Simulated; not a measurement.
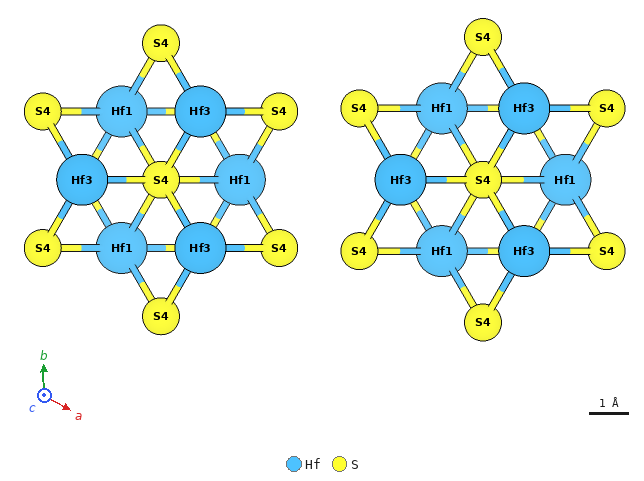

Two geometries of solid Hf$_{3}$S$_{2}$ (built on the tetradymite_166 type) (coarse preliminary run), drawn at one scale. One is the start of a relaxation, the other its converged end. A ball-and-stick model of the atoms within 4.2 Å of the atom that moves most (axes of the conventional cell (3 times the calculation's cell)), seen along the c axis. Lengths and directions refer to the drawn axes.

Theory: DFT PBE, scalar-relativistic, plane waves, PAW. Settings: plane-wave cutoff 420 eV; k-point mesh 6 × 6 × 6; occupations gaussian; smearing width 0.1 eV; no spin polarisation; cell and atoms relaxed; force threshold 0.04 eV/Å; at most 70 steps.

Q: Which geometry has the lower energy?

A: The left one is the relaxed one. Case: anti-tetradymite type (R-3m, No. 166). The energy falls by 128 meV per atom in 2 accepted moves (4 points after the start). Largest force component: 1.3 eV/Å at the start, 0.019 eV/Å at the end. The pressure goes from −9.17 to 0.23 GPa. The line search rejected the trial step at point 2 of the run, counted from 0. At 1 point the geometry stayed and the basis and grid were re-selected for the new cell (energy shift of 0.3 meV per atom at most each time). The largest moves relative to the cell, 0.15 Å, are those of S atoms. By element the largest moves are S 0.15 Å, Hf 0.09 Å. Cell: a = b 3.707 → 3.545 Å (−4.4 %), c 25.773 → 25.682 Å (−0.4 %). Volume −8.8 %. Some distances before and after: Hf–S 2.744 → 2.572 Å, Hf–S 2.598 → 2.556 Å. Among the angles between lasting bonds that change: Hf–S–Hf 175.8° → 179.5°, Hf–S–Hf 91.0° → 87.8°, S–Hf–S 85.0° → 87.1°. The space group stays R-3m (No. 166). Cost: 30 s on 1 thread of Intel(R) Xeon(R) 6975P-C (Granite Rapids), on a shared host, peak memory 0.5 GiB.
